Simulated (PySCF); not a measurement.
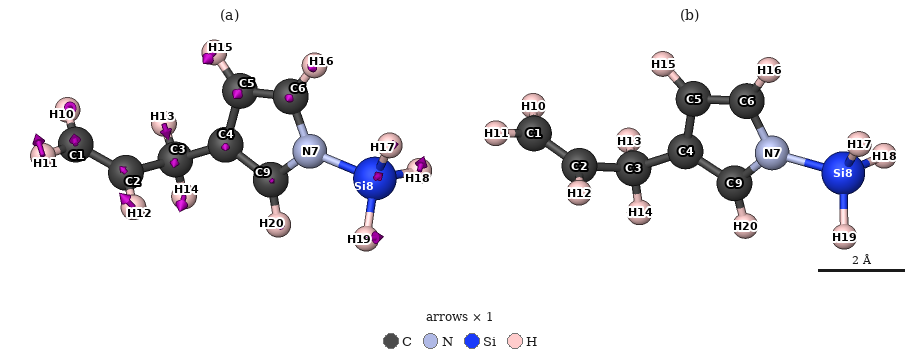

The structure of C7H11NSi before (left) and after (right) a relaxation, at one scale. The purple arrows give the displacements, at their true length.

Style: ball-and-stick. Shown at a tilt.

The start comes from GFN2-xTB. Its atoms were then displaced at random by about 0.01 Å.

Computed with PBE0-D3(BJ)/def2-SVP geometry optimisation, gas phase (PySCF). 

**Describe what moved and what it gained.**

Over 13 geometry steps the energy falls by 5.68 kcal/mol. The largest move after the best rigid fit is that of H11, 0.64 Å. By element the largest moves are H 0.64 Å, C 0.37 Å, Si 0.28 Å, N 0.07 Å. Among the contacts that change: C3–C4 1.451 → 1.500 Å, Si8–H19 1.446 → 1.489 Å, C1–H10 1.054 → 1.095 Å, N7–C9 1.350 → 1.382 Å. Bond angles that change, for instance: C5–C4–C9 103.4° → 106.5°, C2–C3–C4 109.7° → 112.6°, H13–C3–H14 109.1° → 106.5°. Among other motions, torsion angles change about C3–C4 by about 25°.

Timing: the PBE0-D3(BJ)/def2-SVP geometry optimisation behind this (20 atoms in its input) took 5.6 min of wall time on one thread of Intel Xeon at 2.7 GHz, with a peak memory of 0.79 GiB. The host was shared, so the time is rough.
